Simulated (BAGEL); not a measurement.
# RI-MP2/aug-cc-pVDZ (density fitting with cc-pvqz-jkfit) run of GeCl2 (SMILES Cl[Ge]Cl)

What is the energy change on altering one bond length of GeCl2 at RI-MP2/aug-cc-pVDZ (density fitting with cc-pvqz-jkfit)? 

Program for the calculation: BAGEL 1.2.2.

1 further run of the same task is left out (set aside as unsound or not needed).

## (1) The structure to begin with

GeCl2: 3 atoms, total charge 0, spin state singlet. As SMILES, `Cl[Ge]Cl`. The coordinates come from a PBE0-D4/def2-TZVP relaxation.

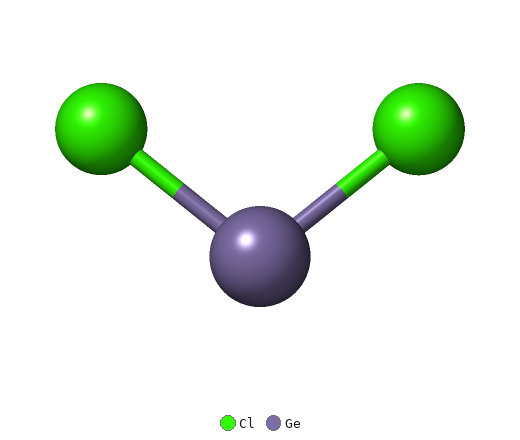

The structure, seen from a chosen angle (chlorine green, germanium purple).

## (2) A single-point energy at RI-MP2/aug-cc-pVDZ (density fitting with cc-pvqz-jkfit)

The input, input.json:

```json
{ "bagel" : [

{
  "title" : "molecule",
  "basis" : "aug-cc-pvdz.json",
  "df_basis" : "cc-pvqz-jkfit",
  "angstrom" : "true",
  "geometry" : [
    { "atom" : "Cl", "xyz" : [      -0.065420,      -1.681680,       0.422740 ] },
    { "atom" : "Ge", "xyz" : [      -0.421210,       0.067170,      -0.832020 ] },
    { "atom" : "Cl", "xyz" : [       0.486630,       1.614500,       0.409270 ] }
  ]
},

{
  "title" : "hf"
},

{
  "title" : "mp2",
  "ncore" : 19
}

]}
```

The basis set aug-cc-pVDZ is read from a file made from the Basis Set Exchange's data (not shown).

On the command line:

```
$ BAGEL_NUM_THREADS=1 BAGEL input.json > input.out
```

What it wrote:

```text
* using 1 threads per process

  ===============================================================
  ===============================================================

  *** Geometry ***

  { "atom" : "Cl", "xyz" : [     -0.123626,     -3.177915,      0.798863 ] },
  { "atom" : "Ge", "xyz" : [     -0.795972,      0.126933,     -1.572290 ] },
  { "atom" : "Cl", "xyz" : [      0.919597,      3.050963,      0.773408 ] },

  Number of auxiliary basis functions:      514

  Since a DF basis is specified, we compute 2- and 3-index integrals:
    o Being stored without compression. Storage requirement is 0.033 GB

  Number of basis functions:       90
  Number of electrons      :       66

    * METHOD: MOLECULE                             0.39

  *** RHF ***

  === Nuclear Repulsion ===
   309.6694478772

      * DIIS with orbital gradients will be used.

  === RHF iteration (aug-cc-pvdz.json) ===
      0      -2994.24665702          0.01273477           0.12
      1      -2994.38772277          0.00830912           0.16
      2      -2994.43708652          0.00117327           0.11
      3      -2994.43921956          0.00029104           0.11
      4      -2994.43939504          0.00012630           0.11
      5      -2994.43942647          0.00002929           0.11
      6      -2994.43942761          0.00000666           0.12
      7      -2994.43942766          0.00000209           0.11
      8      -2994.43942766          0.00000081           0.11
      9      -2994.43942766          0.00000029           0.11
     10      -2994.43942766          0.00000008           0.11
     11      -2994.43942766          0.00000003           0.12
     12      -2994.43942766          0.00000001           0.11
     13      -2994.43942766          0.00000000           0.10
    * SCF iteration converged.

    * Permanent dipole moment:
           (    0.387930,    -0.062010,     0.766326) a.u.

    * METHOD: HF                                   1.88

  *** RHF ***

  === Nuclear Repulsion ===
   309.6694478772

      * DIIS with orbital gradients will be used.

  === RHF iteration (aug-cc-pvdz.json) ===
      0      -2994.43942766          0.00000000           0.10
    * SCF iteration converged.

    * Permanent dipole moment:
           (    0.387930,    -0.062010,     0.766326) a.u.

  === DF-MP2 calculation ===

    * freezing 19 orbitals
    * 3-index integral transformation done
    * assembly done

      MP2 correlation energy:   -0.3868559116      0.04

      MP2 total energy:       -2994.8262835763

    * METHOD: MP2                                  0.25

  ===============================================================
```

Wall time 3 s (1 thread of AMD EPYC 7R43 (Zen 3), shared host); peak memory 0.14 GiB.

## (3) The distorted shape, same level

The input, mp2.json:

```json
{ "bagel": [

{
  "title": "molecule",
  "basis": "aug-cc-pvdz.json",
  "df_basis": "cc-pvqz-jkfit",
  "angstrom": true,
  "geometry": [
    { "atom": "Cl", "xyz": [    0.219208,   -3.080741,    1.426534 ] },
    { "atom": "Ge", "xyz": [   -0.421210,    0.067170,   -0.832020 ] },
    { "atom": "Cl", "xyz": [    0.486630,    1.614500,    0.409270 ] }
  ]
},
{ "title": "hf" },
{ "title": "mp2", "ncore": 19 }

]}
```

The basis set aug-cc-pVDZ is read from a file made from the Basis Set Exchange's data (not shown).

On the command line:

```
$ BAGEL_NUM_THREADS=1 BAGEL mp2.json > mp2.out
```

What it wrote:

```text
* using 1 threads per process

  ===============================================================
  ===============================================================

  *** Geometry ***

  { "atom" : "Cl", "xyz" : [      0.414243,     -5.821757,      2.695759 ] },
  { "atom" : "Ge", "xyz" : [     -0.795972,      0.126933,     -1.572290 ] },
  { "atom" : "Cl", "xyz" : [      0.919597,      3.050963,      0.773408 ] },

  Number of auxiliary basis functions:      514

  Since a DF basis is specified, we compute 2- and 3-index integrals:
    o Being stored without compression. Storage requirement is 0.033 GB

  Number of basis functions:       90
  Number of electrons      :       66

    * METHOD: MOLECULE                             0.62

  *** RHF ***

  === Nuclear Repulsion ===
   237.0488985586

      * DIIS with orbital gradients will be used.

  === RHF iteration (aug-cc-pvdz.json) ===
      0      -2994.06507140          0.01337581           0.21
      1      -2993.01128513          0.04230033           0.19
      2      -2994.29507767          0.00422226           0.18
      3      -2994.31246763          0.00100921           0.16
      4      -2994.31442171          0.00046704           0.16
      5      -2994.31490737          0.00019547           0.17
      6      -2994.31504570          0.00009619           0.13
      7      -2994.31508435          0.00002390           0.13
      8      -2994.31508661          0.00001031           0.13
      9      -2994.31508689          0.00000472           0.13
     10      -2994.31508693          0.00000153           0.13
     11      -2994.31508694          0.00000062           0.13
     12      -2994.31508694          0.00000024           0.13
     13      -2994.31508694          0.00000009           0.13
     14      -2994.31508694          0.00000005           0.13
     15      -2994.31508694          0.00000002           0.13
     16      -2994.31508694          0.00000001           0.15
    * SCF iteration converged.

    * Permanent dipole moment:
           (    1.003445,    -4.254543,     3.317741) a.u.

    * METHOD: HF                                   3.01

  *** RHF ***

  === Nuclear Repulsion ===
   237.0488985586

      * DIIS with orbital gradients will be used.

  === RHF iteration (aug-cc-pvdz.json) ===
      0      -2994.31508694          0.00000001           0.12
    * SCF iteration converged.

    * Permanent dipole moment:
           (    1.003445,    -4.254542,     3.317740) a.u.

  === DF-MP2 calculation ===

    * freezing 19 orbitals
    * 3-index integral transformation done
    * assembly done

      MP2 correlation energy:   -0.3862178786      0.05

      MP2 total energy:       -2994.7013048167

    * METHOD: MP2                                  0.33

  ===============================================================
```

Run time: 4.8 s. Hardware: 1 thread of AMD EPYC 7R43 (Zen 3), shared host; peak memory 0.14 GiB.

## (4) Outcome

Level: RI-MP2/aug-cc-pVDZ (density fitting with cc-pvqz-jkfit), 19 core orbitals frozen.

```
                                                           quantity           value
                                          first shape: total energy  -2994.82628 Eh
          first shape: correlation energy (19 core orbitals frozen)      -386.9 mEh
                                      distorted shape: total energy  -2994.70130 Eh
      distorted shape: correlation energy (19 core orbitals frozen)      -386.2 mEh
energy change with the Cl1–Ge2 bond stretched from 2.182 to 3.927 Å        3.401 eV
```

**Reading.** One bond (distorted shape) is far stretched, which a spin-restricted single reference describes badly; perturbation theory on it can break down and give far too much correlation. With the Cl1–Ge2 bond stretched from 2.182 to 3.927 Å the energy rises by 3.40 eV (78 kcal/mol). The first shape isn't relaxed at this level, so the change isn't measured from a minimum. A restricted reference can't describe the breaking bond well at this length.
